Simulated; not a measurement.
## CH8OSn: geometry relaxation (part 1 of 2)

The run: geometry relaxation of CH8OSn. Method and program: RHF/def2-SVP.

The input holds or restrains some coordinates. It belongs to a series of runs on one base structure; here: pulled along the bonds that form and break, towards end A. Figures and captions count atoms from 1; the log counts them from 0 in places.

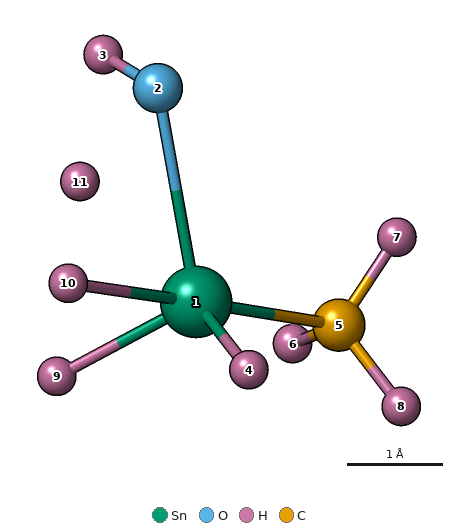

Fig. 1: The input geometry (ball-and-stick view, seen at a tilt; atoms are numbered from 1 in the order of the input). Sticks mark near contacts.

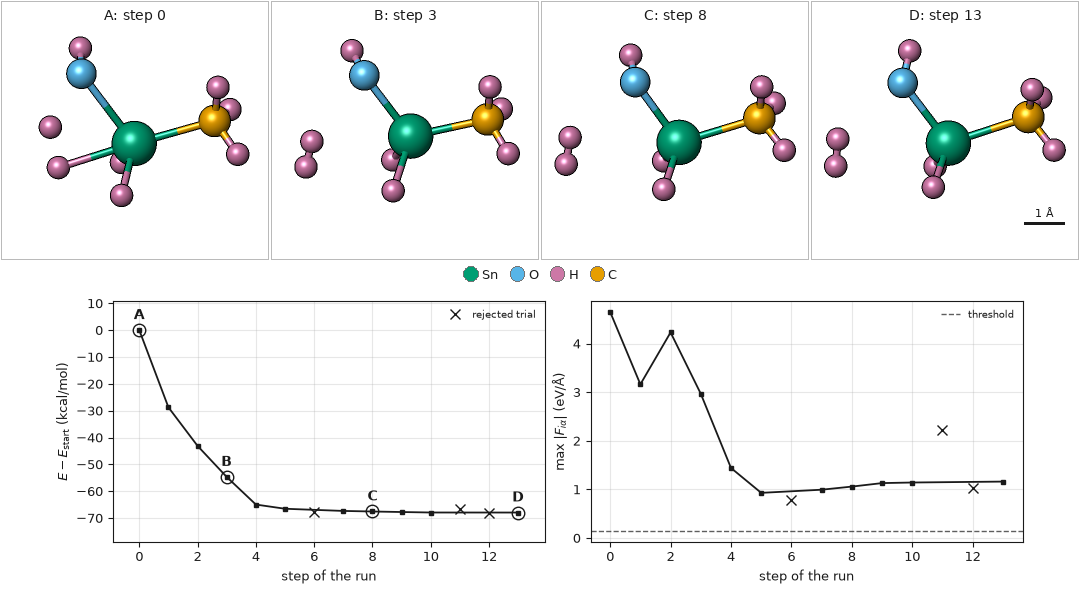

Fig. 2: Frames of the restrained relaxation (ball-and-stick view, seen on its broad side) above the curves, on which the letters mark them (the first geometry is step 0 here and step 1 in the log).

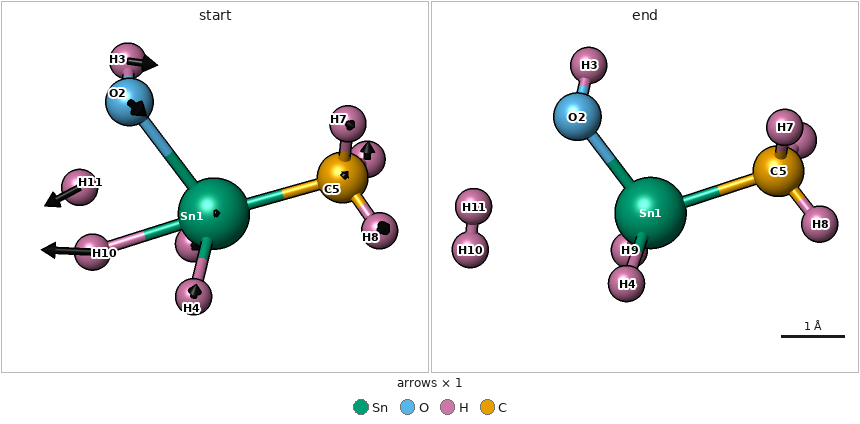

Fig. 3: Before (left) and after (right) the restrained relaxation, at one scale (ball-and-stick view, seen on its broad side). The black arrows give the displacements, at true length. H10 moves most after the best rigid fit: 0.84 Å. By element the largest moves are H 0.84 Å, O 0.42 Å, C 0.14 Å, Sn 0.11 Å. Among the contacts that change: Sn1–H10 2.040 → 2.948 Å, H10–H11 1.096 → 0.711 Å, Sn1–O2 2.310 → 1.969 Å, O2–H3 1.010 → 0.944 Å. New bonds form: H10–H11 (1.10 → 0.71 Å). Among the angles that change: Sn1–O2–H3 109.5° → 119.0°, O2–Sn1–H4 109.4° → 104.9°, H4–Sn1–H9 109.5° → 112.1°. The energy falls by 67.9 kcal/mol in 13 geometry steps. Largest force component: 4.7 eV/Å at the start, 1.2 eV/Å at the end. The line search rejected the trial steps at points 6, 11, 12 (counted from 0) and went back. (Atoms are counted from 1 in the order of the input.)

The input and output of the run follow.

The input:
```yaml
crystal:
  periodic: [false, false, false]
  atoms:
    - { symbol: Sn, position_ang: [0.0, 0.0, 0.0] }
    - { symbol: O, position_ang: [0.0, 0.0, 2.31] }
    - { symbol: H, position_ang: [-0.9095, -0.2814, 2.6471] }
    - { symbol: H, position_ang: [1.6408, 0.0, -0.5794] }
    - { symbol: C, position_ang: [-1.0126, 1.7544, -0.716] }
    - { symbol: H, position_ang: [-2.0653, 1.5008, -0.9603] }
    - { symbol: H, position_ang: [-0.9943, 2.5391, 0.069] }
    - { symbol: H, position_ang: [-0.5023, 2.131, -1.6269] }
    - { symbol: H, position_ang: [-0.8195, -1.4198, -0.5794] }
    - { symbol: H, position_ang: [1.0647, -1.6168, 0.6433] }
    - { symbol: H, position_ang: [0.8094, -1.2292, 1.6366] }
basis:
  gaussian: { orbitals: def2-SVP }
hamiltonian:
  xc: hf
relax:
  f_tol: 0.15
  max_steps: 25
  restrain:
    - { distance: [0, 9], at: 2.94, k: 30.0 }
    - { distance: [10, 1], at: 2.21, k: 30.0 }
    - { distance: [0, 1], at: 1.96, k: 30.0 }
    - { distance: [10, 9], at: 0.66, k: 30.0 }
```

Launched with:
```bash
dft run input.yaml --threads 2 --pin off --max-ram 3072MiB --backend cpu --events-out ev --progress --plain --runs-dir out
```

Output:
```
The last accepted step is kept in [file] (removed where the run ends without a failure and the disk answers)
Engine: dft, aarch64-unknown-linux-gnu
Functional definition: HF
  exchange = exact_x
  correlation = 0
1109 factors; integrals over basis functions are off by at most 3.7e-4 eV
mean field evaluation 1: about -8989.1143 eV, gradient 4.0e1 eV
mean field evaluation 2: about -8989.2118 eV, gradient 4.0e1 eV
mean field evaluation 4: about -8992.8199 eV, gradient 3.8e0 eV
mean field evaluation 8: about -8992.8772 eV, gradient 5.7e-4 eV
mean field -8992.87724666 eV, -330.4821432237 hartree, gradient 2.9e-5 eV, S^2 0.000000; 0 other end points of the search recorded, 0 dependent functions left out
the calculation of the forces begins
reference -8992.87724666 eV, -330.4821432237 hartree; 22, 22 occupied and 72, 72 virtual orbitals, 1109 factors
relax step   1: F+E_penalty+E_count = -8992.87724666 eV  Δ(F+E_penalty+E_count) = +0.000e0 eV  max|allowed force component| = 4.651e0 eV/Å  E_restraint = 22.09302214 eV  max|allowed force component, restraints' pulls added| = 2.503e1 eV/Å  Δτ_max = 0.0000 Å  (34 SCF iters, accepted)
  distance Sn 0 - H 9 = 2.0400 Å
  distance H 10 - O 1 = 1.6185 Å
  distance Sn 0 - O 1 = 2.3100 Å
  distance H 10 - H 9 = 1.0964 Å
these checks for a lower state are left out or cut short: starts, cluster_reference, orbital_swaps, neighbouring_geometries, increment
1109 factors; integrals over basis functions are off by at most 3.9e-4 eV
mean field evaluation 16: about -8994.1241 eV, gradient 5.1e-3 eV
mean field -8994.12414705 eV, -330.5279659676 hartree, gradient 4.0e-5 eV, S^2 0.000000; 0 other end points of the search recorded, 0 dependent functions left out
[... from here on the field's lines of each further geometry are left out, up to the last ...]
relax step   2: F+E_penalty+E_count = -8994.12414705 eV  Δ(F+E_penalty+E_count) = -1.247e0 eV  max|allowed force component| = 3.163e0 eV/Å  E_restraint = 9.37246336 eV  max|allowed force component, restraints' pulls added| = 1.450e1 eV/Å  Δτ_max = 0.1949 Å  (34 SCF iters, accepted)
relax step   3: F+E_penalty+E_count = -8994.74708067 eV  Δ(F+E_penalty+E_count) = -6.229e-1 eV  max|allowed force component| = 4.230e0 eV/Å  E_restraint = 2.27944263 eV  max|allowed force component, restraints' pulls added| = 8.471e0 eV/Å  Δτ_max = 0.1943 Å  (33 SCF iters, accepted)
relax step   4: F+E_penalty+E_count = -8995.24891127 eV  Δ(F+E_penalty+E_count) = -5.018e-1 eV  max|allowed force component| = 2.968e0 eV/Å  E_restraint = 0.36785645 eV  max|allowed force component, restraints' pulls added| = 4.351e0 eV/Å  Δτ_max = 0.1992 Å  (32 SCF iters, accepted)
relax step   5: F+E_penalty+E_count = -8995.69404761 eV  Δ(F+E_penalty+E_count) = -4.451e-1 eV  max|allowed force component| = 1.442e0 eV/Å  E_restraint = 0.04216740 eV  max|allowed force component, restraints' pulls added| = 1.420e0 eV/Å  Δτ_max = 0.1977 Å  (32 SCF iters, accepted)
relax step   6: F+E_penalty+E_count = -8995.76192392 eV  Δ(F+E_penalty+E_count) = -6.788e-2 eV  max|allowed force component| = 9.301e-1 eV/Å  E_restraint = 0.04708609 eV  max|allowed force component, restraints' pulls added| = 3.802e-1 eV/Å  Δτ_max = 0.2000 Å  (32 SCF iters, accepted)
relax step   7: F+E_penalty+E_count = -8995.81045931 eV  Δ(F+E_penalty+E_count) = -4.854e-2 eV  max|allowed force component| = 7.776e-1 eV/Å  E_restraint = 0.19137229 eV  max|allowed force component, restraints' pulls added| = 2.964e0 eV/Å  Δτ_max = 0.1956 Å  (33 SCF iters, rejected (line search))
relax step   8: F+E_penalty+E_count = -8995.79710744 eV  Δ(F+E_penalty+E_count) = -3.518e-2 eV  max|allowed force component| = 9.947e-1 eV/Å  E_restraint = 0.04731802 eV  max|allowed force component, restraints' pulls added| = 2.183e-1 eV/Å  Δτ_max = 0.0978 Å  (33 SCF iters, accepted)
relax step   9: F+E_penalty+E_count = -8995.80621534 eV  Δ(F+E_penalty+E_count) = -9.108e-3 eV  max|allowed force component| = 1.059e0 eV/Å  E_restraint = 0.04518904 eV  max|allowed force component, restraints' pulls added| = 3.331e-1 eV/Å  Δτ_max = 0.1000 Å  (31 SCF iters, accepted)
relax step  10: F+E_penalty+E_count = -8995.81473384 eV  Δ(F+E_penalty+E_count) = -8.518e-3 eV  max|allowed force component| = 1.131e0 eV/Å  E_restraint = 0.04369836 eV  max|allowed force component, restraints' pulls added| = 2.186e-1 eV/Å  Δτ_max = 0.1500 Å  (33 SCF iters, accepted)
relax step  11: F+E_penalty+E_count = -8995.82249404 eV  Δ(F+E_penalty+E_count) = -7.760e-3 eV  max|allowed force component| = 1.143e0 eV/Å  E_restraint = 0.04331236 eV  max|allowed force component, restraints' pulls added| = 4.494e-2 eV/Å  Δτ_max = 0.1090 Å  (31 SCF iters, accepted)
relax step  12: F+E_penalty+E_count = -8995.76418480 eV  Δ(F+E_penalty+E_count) = +5.831e-2 eV  max|allowed force component| = 2.230e0 eV/Å  E_restraint = 0.04604054 eV  max|allowed force component, restraints' pulls added| = 2.104e0 eV/Å  Δτ_max = 0.1921 Å  (31 SCF iters, rejected (line search))
relax step  13: F+E_penalty+E_count = -8995.82288847 eV  Δ(F+E_penalty+E_count) = -3.944e-4 eV  max|allowed force component| = 1.025e0 eV/Å  E_restraint = 0.04831028 eV  max|allowed force component, restraints' pulls added| = 3.858e-1 eV/Å  Δτ_max = 0.0530 Å  (32 SCF iters, rejected (line search))
the calculation of the forces begins
reference -8995.82309863 eV, -330.5904012869 hartree; 22, 22 occupied and 72, 72 virtual orbitals, 1109 factors
relax step  14: F+E_penalty+E_count = -8995.82309863 eV  Δ(F+E_penalty+E_count) = -6.046e-4 eV  max|allowed force component| = 1.162e0 eV/Å  E_restraint = 0.04235239 eV  max|allowed force component, restraints' pulls added| = 2.214e-2 eV/Å  Δτ_max = 0.0258 Å  (33 SCF iters, accepted)
  distance Sn 0 - H 9 = 2.9477 Å
  distance H 10 - O 1 = 2.2166 Å
  distance Sn 0 - O 1 = 1.9690 Å
  distance H 10 - H 9 = 0.7114 Å
1109 factors; integrals over basis functions are off by at most 3.7e-4 eV
mean field -8995.82309863 eV, -330.5904012869 hartree, gradient 7.7e-5 eV, S^2 0.000000; 1 other end points of the search recorded, 0 dependent functions left out
the calculation of the forces begins
reference -8995.82309863 eV, -330.5904012869 hartree; 22, 22 occupied and 72, 72 virtual orbitals, 1109 factors
Total energy: -8995.82309863 eV, -330.5904012869 hartree
Atom 0 at    -0.038599     0.087799    -0.052006 Å, force    -0.100374     0.190239    -0.366702 eV/Å
Atom 1 at    -0.131894    -0.001042     1.912730 Å, force    -0.137357     0.150962     0.295010 eV/Å
Atom 2 at    -0.964364     0.129783     2.338499 Å, force    -0.001162     0.022138    -0.002723 eV/Å
Atom 3 at     1.621906     0.201128    -0.407307 Å, force     0.017233     0.012433     0.002711 eV/Å
Atom 4 at    -1.117345     1.845422    -0.692070 Å, force    -0.003259    -0.000742     0.008601 eV/Å
Atom 5 at    -2.191233     1.658098    -0.718950 Å, force    -0.007308    -0.002493     0.007791 eV/Å
Atom 6 at    -0.922226     2.670479    -0.006277 Å, force     0.006378     0.005970     0.002539 eV/Å
Atom 7 at    -0.793902     2.142157    -1.690611 Å, force    -0.001527    -0.004975    -0.012186 eV/Å
Atom 8 at    -0.739184    -1.333647    -0.696315 Å, force    -0.007501    -0.006930    -0.009649 eV/Å
Atom 9 at     1.381416    -2.195193     1.156584 Å, force     0.723917    -0.987285    -1.087270 eV/Å
Atom 10 at     1.106825    -1.826883     1.699724 Å, force    -0.489040     0.620683     1.161878 eV/Å
Dipole moment:    -0.336332     0.182448    -0.283142 e Å
```

Trajectory as extended XYZ (Å, eV, eV/Å), 14 frames, from step=1 to step=14:
```
11
Properties=species:S:1:pos:R:3:forces:R:3 step=1 energy=-8992.87725
Sn    0.0000    0.0000    0.0000    0.1835  -0.0287   0.7362
O     0.0000    0.0000    2.3100   -2.7174  -0.9257  -1.8598
H    -0.9095   -0.2814    2.6471    2.7134   0.8849  -0.8908
H     1.6408    0.0000   -0.5794   -0.4315   0.5243  -0.0303
C    -1.0126    1.7544   -0.7160   -0.5347   0.7409   0.3555
H    -2.0653    1.5008   -0.9603    0.6500   0.2467   0.1544
H    -0.9943    2.5391    0.0690   -0.1094  -0.3483  -0.6352
H    -0.5023    2.1310   -1.6269   -0.2623  -0.2964   0.5898
H    -0.8195   -1.4198   -0.5794   -0.1409   0.4752   0.0991
H     1.0647   -1.6168    0.6433   -0.2459   0.2480   4.6512
H     0.8094   -1.2292    1.6366    0.8952  -1.5209  -3.1702
```

Cost: the run behind this (11 atoms in its input) took 17 s (wall time) on 2 threads of Arm Neoverse V2, with a peak memory of 0.18 GiB. The host was shared with other jobs. The program was a development build.
